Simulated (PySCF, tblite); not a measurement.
# CBrF₃: fragmentation of the cation, part 2 of 3

tblite 0.8.0 and PySCF 2.14.0. Atoms count from 0. The steps go on from the part before.

## 9. Single point (CBrF3+ (doublet)): wB97X-D3(BJ)/def2-TZVP

Geometry: PBE0-D3(BJ)/def2-SVP, that of another charge or spin state.

Job settings and geometry (Å):

```
{"job": {"kind": "sp", "xc": "wB97X", "basis": "def2-TZVP", "d3": "d3bj", "grid": 2}, "charge": 1, "multiplicity": 2}
F     -0.569788    -0.611515    -1.079211
C     -0.112055     0.004737    -0.008374
F     -0.595871    -0.587594     1.064391
F     -0.522703     1.256287    -0.026904
Br     1.817660    -0.056209     0.015727
```

The log of the run:

```text
final grid: 59096 points
cycle   1  E = -2911.4333354821  dE = -3.760e-02  |g| = 1.915e-01  |ddm| = 4.826e-01
cycle   2  E = -2911.4370118083  dE = -3.676e-03  |g| = 1.719e-01  |ddm| = 2.242e-01
cycle   3  E = -2911.4423815010  dE = -5.370e-03  |g| = 1.579e-02  |ddm| = 7.379e-02
cycle   4  E = -2911.4424675882  dE = -8.609e-05  |g| = 7.812e-03  |ddm| = 1.094e-02
cycle   5  E = -2911.4425008679  dE = -3.328e-05  |g| = 1.858e-03  |ddm| = 5.964e-03
cycle   6  E = -2911.4425127132  dE = -1.185e-05  |g| = 8.061e-04  |ddm| = 5.242e-03
cycle   7  E = -2911.4425146646  dE = -1.951e-06  |g| = 3.852e-04  |ddm| = 2.057e-03
cycle   8  E = -2911.4425150254  dE = -3.609e-07  |g| = 1.283e-04  |ddm| = 1.096e-03
cycle   9  E = -2911.4425150435  dE = -1.803e-08  |g| = 6.884e-05  |ddm| = 2.257e-04
cycle  10  E = -2911.4425150468  dE = -3.301e-09  |g| = 2.129e-05  |ddm| = 6.798e-05
converged SCF energy = -2911.4425150468
```

Run time: 18 s. Hardware: 1 thread of Arm Neoverse N1, shared host; peak memory 0.66 GiB.

## 10. Single point (CBrF3): wB97X-D3(BJ)/def2-TZVP

Geometry: PBE0-D3(BJ)/def2-SVP, that of another charge or spin state.

Job settings and geometry (Å):

```
{"job": {"kind": "sp", "xc": "wB97X", "basis": "def2-TZVP", "d3": "d3bj", "grid": 2}, "charge": 0, "multiplicity": 1}
F     -0.542860    -0.651867    -1.072731
C     -0.319359    -0.009539    -0.010328
F     -0.574797    -0.611377     1.068508
F     -0.568109     1.229497    -0.038215
Br     2.022477     0.048993     0.018190
```

The log of the run:

```text
coarse grid: 28416 points
cycle   1  E = -2911.5983637695  dE =  4.492e-03  |g| = 1.062e+00  |ddm| = 1.977e+00
cycle   2  E = -2911.5592062778  dE =  3.916e-02  |g| = 1.284e+00  |ddm| = 1.297e+00
cycle   3  E = -2911.8392056162  dE = -2.800e-01  |g| = 8.474e-02  |ddm| = 6.497e-01
cycle   4  E = -2911.8398944125  dE = -6.888e-04  |g| = 3.284e-02  |ddm| = 5.346e-02
cycle   5  E = -2911.8400514402  dE = -1.570e-04  |g| = 6.482e-03  |ddm| = 2.536e-02
cycle   6  E = -2911.8400645494  dE = -1.311e-05  |g| = 2.658e-03  |ddm| = 7.861e-03
cycle   7  E = -2911.8400669214  dE = -2.372e-06  |g| = 7.812e-04  |ddm| = 3.531e-03
final grid: 59096 points
cycle   8  E = -2911.8400442974  dE = -2.677e-07  |g| = 7.012e-04  |ddm| = 1.395e-03
cycle   9  E = -2911.8400443501  dE = -5.269e-08  |g| = 6.025e-04  |ddm| = 7.618e-04
cycle  10  E = -2911.8400444065  dE = -5.638e-08  |g| = 8.278e-05  |ddm| = 3.295e-04
cycle  11  E = -2911.8400444111  dE = -4.574e-09  |g| = 4.375e-05  |ddm| = 1.838e-04
converged SCF energy = -2911.8400444111
```

Wall time 10 s (1 thread of Arm Neoverse N1, shared host); peak memory 0.62 GiB.

## 11. Single point (CBrF3+ (doublet), FC(F)=[F+].[Br]): wB97X-D3(BJ)/def2-TZVP

Geometry: PBE0-D3(BJ)/def2-SVP.

Job settings and geometry (Å):

```
{"job": {"kind": "sp", "xc": "wB97X", "basis": "def2-TZVP", "d3": "d3bj", "grid": 2}, "charge": 1, "multiplicity": 2}
F     -0.542860    -0.651867    -1.072731
C     -0.319359    -0.009539    -0.010328
F     -0.574797    -0.611377     1.068508
F     -0.568109     1.229497    -0.038215
Br     2.022477     0.048993     0.018190
```

The log of the run:

```text
final grid: 59096 points
cycle   1  E = -2911.4455710110  dE = -4.458e-02  |g| = 2.075e-01  |ddm| = 5.362e-01
cycle   2  E = -2911.4507734810  dE = -5.202e-03  |g| = 1.796e-01  |ddm| = 2.582e-01
cycle   3  E = -2911.4566338623  dE = -5.860e-03  |g| = 1.071e-02  |ddm| = 8.467e-02
cycle   4  E = -2911.4566947154  dE = -6.085e-05  |g| = 6.746e-03  |ddm| = 1.091e-02
cycle   5  E = -2911.4567150289  dE = -2.031e-05  |g| = 2.114e-03  |ddm| = 4.923e-03
cycle   6  E = -2911.4567216856  dE = -6.657e-06  |g| = 6.848e-04  |ddm| = 4.205e-03
cycle   7  E = -2911.4567232257  dE = -1.540e-06  |g| = 4.016e-04  |ddm| = 2.073e-03
cycle   8  E = -2911.4567238003  dE = -5.746e-07  |g| = 1.957e-04  |ddm| = 1.418e-03
cycle   9  E = -2911.4567239533  dE = -1.530e-07  |g| = 1.099e-04  |ddm| = 8.359e-04
cycle  10  E = -2911.4567239758  dE = -2.249e-08  |g| = 4.355e-05  |ddm| = 3.132e-04
cycle  11  E = -2911.4567239794  dE = -3.600e-09  |g| = 1.274e-05  |ddm| = 1.412e-04
converged SCF energy = -2911.4567239794
```

Wall time 19 s (1 thread of Arm Neoverse N1, shared host); peak memory 0.7 GiB.

## 12. Relaxing the molecule with GFN2-xTB

This step treats CF3+, `FC(F)=[F+]`.

Job settings and geometry (Å):

```
{"job": {"kind": "relax", "xc": "GFN2-xTB", "basis": "xTB"}, "charge": 1, "multiplicity": 1}
F     -0.553500    -0.617600    -1.084500
C     -0.122800     0.013400    -0.031400
F     -0.578400    -0.595200     1.067600
F     -0.525200     1.270900    -0.047500
```

The log of the run:

```text
step      E/eV     max force
  0    -425.93020    7.853
  1    -426.93148    4.181
  2    -427.39304    1.677
  3    -427.50825    0.941
  4    -427.51337    0.399
  5    -427.51479    0.029
  6    -427.51482    0.016
  7    -427.51483    0.004
```

Relaxation path:

```
step  energy from step 0 (eV)  largest force (eV/Å)
   0                   0.0000                7.8529
   1                  -1.0013                4.1812
   2                  -1.4628                1.6775
   3                  -1.5780                0.9414
   4                  -1.5832                0.3991
   5                  -1.5846                0.0285
   6                  -1.5846                0.0157
   7                  -1.5846                0.0041
```

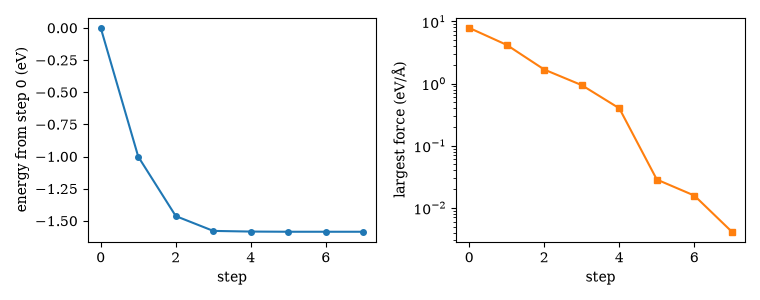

Energy and largest force along the relaxation.

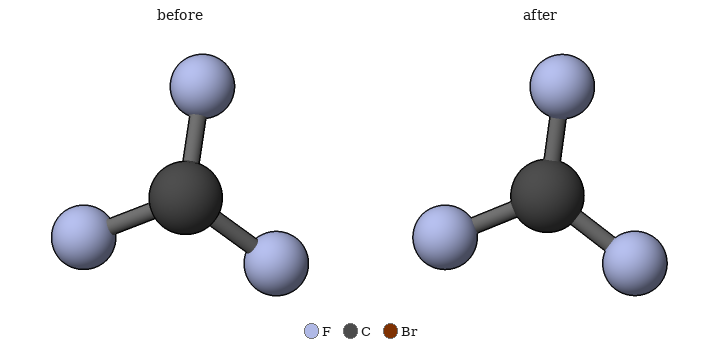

The geometry before (left) and after (right).

Distances of close pairs at the start and the end, largest changes first:

```
 bond  before (Å)  after (Å)  change (Å)
C1–F2       1.336      1.237      -0.099
C1–F3       1.320      1.237      -0.083
F0–C1       1.301      1.237      -0.064
```

The end geometry stands in the next job.

## 13. Infrared spectrum with GFN2-xTB

Job settings and geometry (Å):

```
{"job": {"kind": "ir", "xc": "GFN2-xTB", "basis": "xTB"}, "charge": 1, "multiplicity": 1}
F     -0.448115    -0.617373    -1.085487
C     -0.445030     0.017976    -0.023845
F     -0.468966    -0.583923     1.056863
F     -0.417837     1.254781    -0.043337
```

The log of the run:

```text
mode    cm-1     km/mol
  1     495.3     28.78
  2     495.5     28.79
  3     623.5     90.50
  4     998.1      0.00
  5    1564.4    490.50
  6    1564.7    490.67
ZPE 34.341  H(298)-E 45.956  G(298)-E -29.493 kJ/mol  S 253.06 J/(mol K)
```

The strongest bands and the atoms that carry them (share of the mass-weighted mode):

```
cm⁻¹  km/mol                               atoms
 495    28.8  F3 36 %, F2 33 %, F0 20 %, C1 11 %
 496    28.8  F0 39 %, F2 26 %, F3 23 %, C1 11 %
 624    90.5                             C1 83 %
1564   490.5                    C1 71 %, F0 19 %
1565   490.7           C1 71 %, F3 16 %, F2 12 %
```

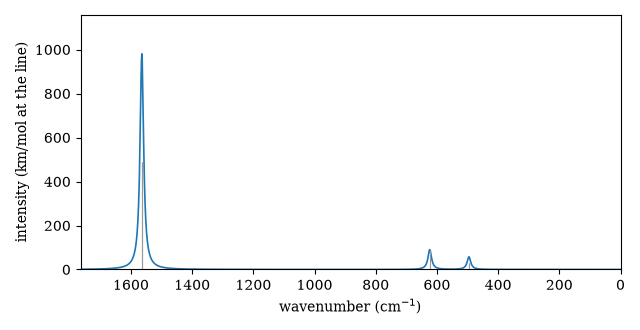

The infrared spectrum from these modes, unscaled. Lines are broadened to a width of 14 cm⁻¹ (Lorentzian).

## 14. Geometry optimisation at PBE0-D3(BJ)/def2-SVP

This step treats CF3+, `FC(F)=[F+]`.

Job settings and geometry (Å):

```
{"job": {"xc": "PBE0", "basis": "def2-SVP", "d3": "d3bj", "grid": 1, "kind": "geom"}, "charge": 1, "multiplicity": 1}
F     -0.448115    -0.617373    -1.085487
C     -0.445030     0.017976    -0.023845
F     -0.468966    -0.583923     1.056863
F     -0.417837     1.254781    -0.043337
```

The log of the run:

```text
step   0  E = -336.65472120  max force = 0.013959
step   1  E = -336.65521063  max force = 0.001413
step   2  E = -336.65522241  max force = 0.001253
step   3  E = -336.65516597  max force = 0.006142
step   4  E = -336.65522547  max force = 0.002722
step   5  E = -336.65524292  max force = 0.001182
step   6  E = -336.65524087  max force = 0.001289
step   7  E = -336.65524477  max force = 0.000369
step   8  E = -336.65524513  max force = 0.000220
optimisation converged
```

Wall time 10 s (1 thread of Arm Neoverse N1, shared host).

Along the way: (the energy doesn't fall at every step)

```
step  energy from step 0 (eV)  largest force component (eV/Å)
   0                   0.0000                          0.7178
   1                  -0.0133                          0.0727
   2                  -0.0136                          0.0644
   3                  -0.0121                          0.3158
   4                  -0.0137                          0.1400
   5                  -0.0142                          0.0608
   6                  -0.0141                          0.0663
   7                  -0.0142                          0.0190
   8                  -0.0143                          0.0113
```

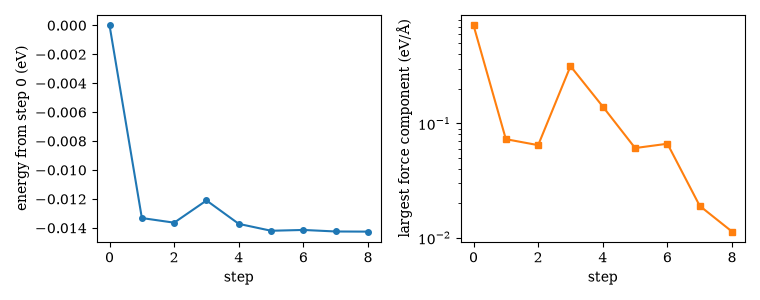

Energy and force, step by step.

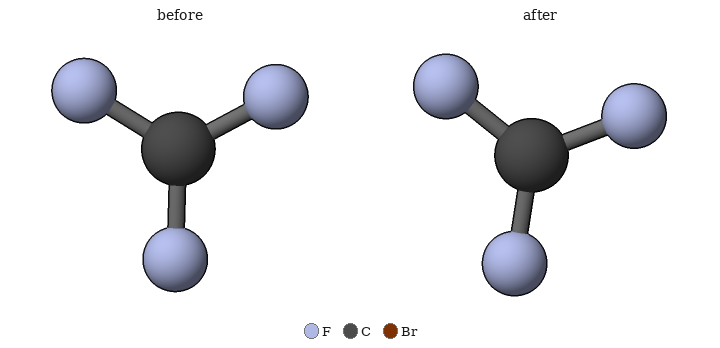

Before and after, at one scale.

Distances of close pairs at the start and the end, largest changes first:

```
 bond  before (Å)  after (Å)  change (Å)
C1–F2       1.237      1.228      -0.009
C1–F3       1.237      1.228      -0.009
F0–C1       1.237      1.228      -0.009
```

The end geometry stands in the next job.

```
                         at the end point                  value
  point group (found at 0.08 Å tolerance)                    D3h
rotational constants (GHz, main isotopes)  11.772, 11.742, 5.878
```

## 15. Single point (CF₃+): wB97X-D3(BJ)/def2-TZVP

Geometry: PBE0-D3(BJ)/def2-SVP.

Job settings and geometry (Å):

```
{"job": {"kind": "sp", "xc": "wB97X", "basis": "def2-TZVP", "d3": "d3bj", "grid": 2}, "charge": 1, "multiplicity": 1}
F     -0.461020    -0.740462    -0.990511
C     -0.445203     0.017907    -0.024359
F     -0.470811    -0.439330     1.114995
F     -0.402909     1.233337    -0.195903
```

The log of the run:

```text
coarse grid: 4344 points
cycle   1  E = -337.2004727040  dE =  1.586e+00  |g| = 1.025e+00  |ddm| = 1.825e+00
cycle   2  E = -337.2453928024  dE = -4.492e-02  |g| = 1.073e+00  |ddm| = 1.017e+00
cycle   3  E = -337.4065120646  dE = -1.611e-01  |g| = 1.242e-01  |ddm| = 4.171e-01
cycle   4  E = -337.4082595508  dE = -1.747e-03  |g| = 1.268e-02  |ddm| = 5.340e-02
cycle   5  E = -337.4083011913  dE = -4.164e-05  |g| = 1.887e-03  |ddm| = 2.084e-02
cycle   6  E = -337.4083026426  dE = -1.451e-06  |g| = 3.385e-04  |ddm| = 2.604e-03
final grid: 46024 points
cycle   7  E = -337.4122432510  dE = -4.493e-05  |g| = 9.860e-03  |ddm| = 1.644e-02
cycle   8  E = -337.4122423990  dE =  8.520e-07  |g| = 1.008e-02  |ddm| = 6.646e-03
cycle   9  E = -337.4122548832  dE = -1.248e-05  |g| = 4.490e-04  |ddm| = 3.367e-03
cycle  10  E = -337.4122549228  dE = -3.961e-08  |g| = 1.184e-04  |ddm| = 2.671e-04
cycle  11  E = -337.4122549265  dE = -3.728e-09  |g| = 2.090e-05  |ddm| = 8.134e-05
converged SCF energy = -337.4122549265
```

It took 3 s on 1 thread of Arm Neoverse N1, shared host.

## 16. Relaxing the molecule with GFN2-xTB

This step treats CBrF2+, `FC(F)=[Br+]`.

Job settings and geometry (Å):

```
{"job": {"kind": "relax", "xc": "GFN2-xTB", "basis": "xTB"}, "charge": 1, "multiplicity": 1}
C     -0.095800    -0.001400    -0.013700
F     -0.606600    -0.578900     1.041400
F     -0.505300     1.248700    -0.023700
Br     1.815200    -0.041600    -0.004900
```

The log of the run:

```text
step      E/eV     max force
  0    -409.17102    5.783
  1    -409.70560    3.926
  2    -410.32832    1.349
  3    -410.42320    1.447
  4    -410.44508    0.343
  5    -410.44695    0.047
  6    -410.44701    0.036
  7    -410.44708    0.032
  8    -410.44712    0.023
  9    -410.44714    0.012
 10    -410.44714    0.006
```

The steps of the relaxation:

```
step  energy from step 0 (eV)  largest force (eV/Å)
   0                   0.0000                5.7835
   1                  -0.5346                3.9265
   2                  -1.1573                1.3495
   3                  -1.2522                1.4471
   4                  -1.2741                0.3433
   5                  -1.2759                0.0468
   6                  -1.2760                0.0359
   7                  -1.2761                0.0322
   8                  -1.2761                0.0227
   9                  -1.2761                0.0124
  10                  -1.2761                0.0064
```

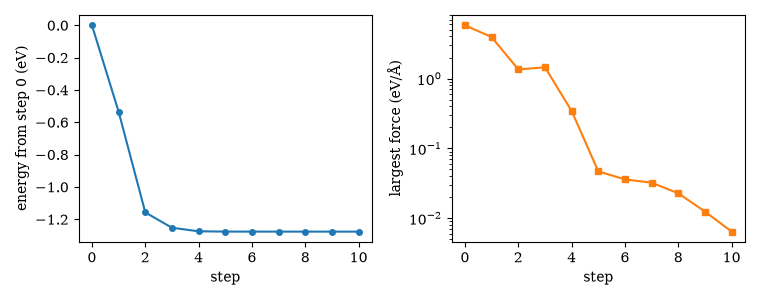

Energy and largest force along the relaxation.

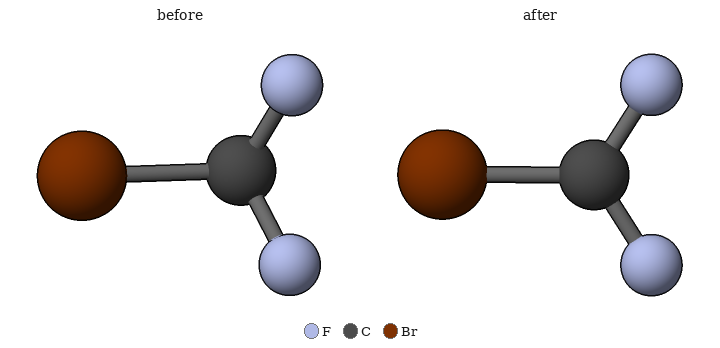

Before and after, at one scale.

Distances of close pairs at the start and the end, largest changes first:

```
  bond  before (Å)  after (Å)  change (Å)
C0–Br3       1.911      1.781      -0.131
 C0–F2       1.316      1.259      -0.057
 C0–F1       1.307      1.259      -0.048
```

The end geometry stands in the next job.

## 17. Infrared spectrum with GFN2-xTB

Job settings and geometry (Å):

```
{"job": {"kind": "ir", "xc": "GFN2-xTB", "basis": "xTB"}, "charge": 1, "multiplicity": 1}
C      0.047456     0.173072     0.270893
F     -0.644146    -0.642425     0.934842
F     -0.567890     1.195743    -0.128623
Br     1.772080    -0.099623    -0.077980
```

The log of the run:

```text
mode    cm-1     km/mol
  1     313.6      7.81
  2     380.1     30.03
  3     508.7     53.76
  4     663.8      6.71
  5    1293.7    345.89
  6    1429.9    310.40
ZPE 27.454  H(298)-E 40.248  G(298)-E -44.897 kJ/mol  S 285.58 J/(mol K)
```

The strongest bands and the atoms that carry them (share of the mass-weighted mode):

```
cm⁻¹  km/mol                       atoms
 314     7.8   F1 37 %, F2 37 %, C0 17 %
 380    30.0  F2 34 %, F1 34 %, Br3 31 %
 509    53.8                     C0 85 %
 664     6.7   F1 33 %, F2 33 %, C0 26 %
1294   345.9   C0 64 %, F1 18 %, F2 18 %
1430   310.4   C0 69 %, F2 15 %, F1 15 %
```

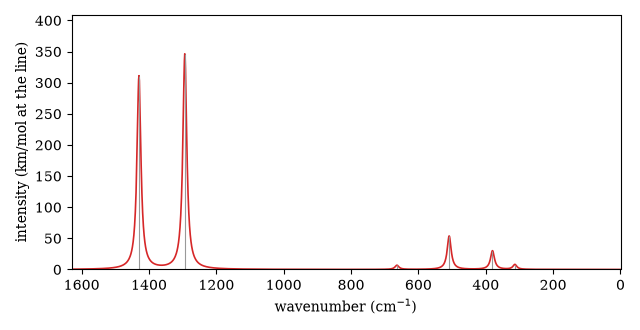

The infrared spectrum from these modes, unscaled. Lines are broadened to a width of 14 cm⁻¹ (Lorentzian).

(Continued in part 3 of 3.)
